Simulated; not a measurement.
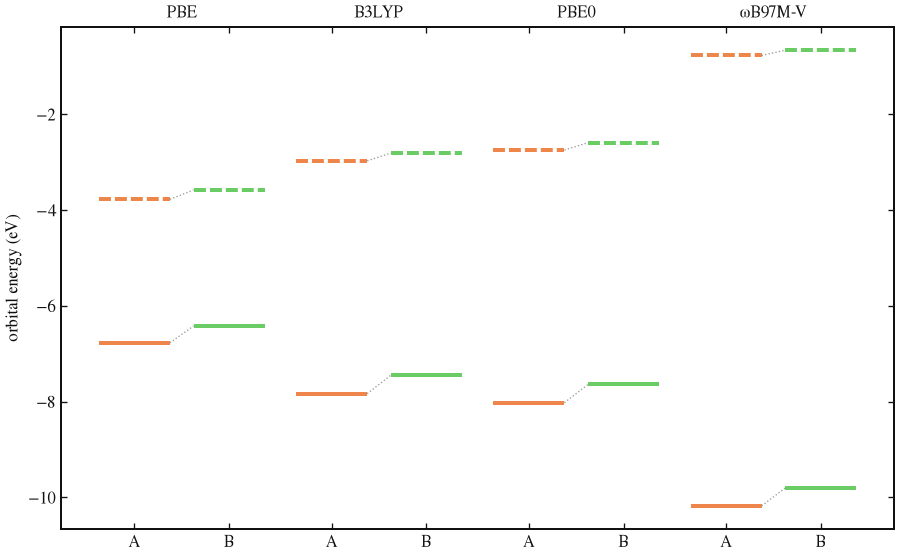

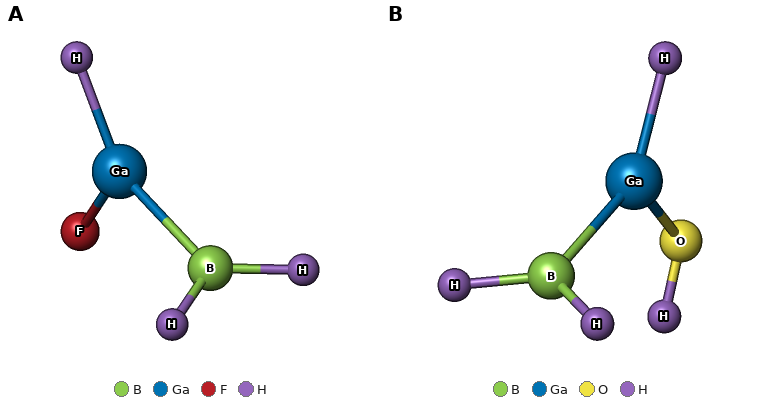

One change: A, GaBH₃F (SMILES [BH2][GaH][F]), becomes B, GaBH₄O (SMILES [BH2][GaH][OH]). F on Ga is replaced by OH. HOMO (solid) and LUMO (dashed) computed in def2-TZVPP at PBE0-D4/def2-TZVP geometries, both minima by their frequencies, gas phase.

### What does the change do to HOMO and LUMO?

PBE: the HOMO rises by 0.35 eV, the LUMO rises by 0.20 eV, and the separation goes from 2.99 to 2.84 eV. B3LYP: the HOMO rises by 0.39 eV, the LUMO rises by 0.16 eV, and the separation goes from 4.86 to 4.64 eV. PBE0: the HOMO rises by 0.38 eV, the LUMO rises by 0.15 eV, and the separation goes from 5.28 to 5.05 eV. ωB97M-V: the HOMO rises by 0.37 eV, the LUMO rises by 0.11 eV, and the separation goes from 9.41 to 9.14 eV.

### Do the functionals agree on the effect?

They agree on the direction for both levels; the HOMO shift lies between 0.35 and 0.39 eV and the LUMO shift between 0.11 and 0.20 eV, while the separations themselves differ by up to 6.4 eV between functionals.
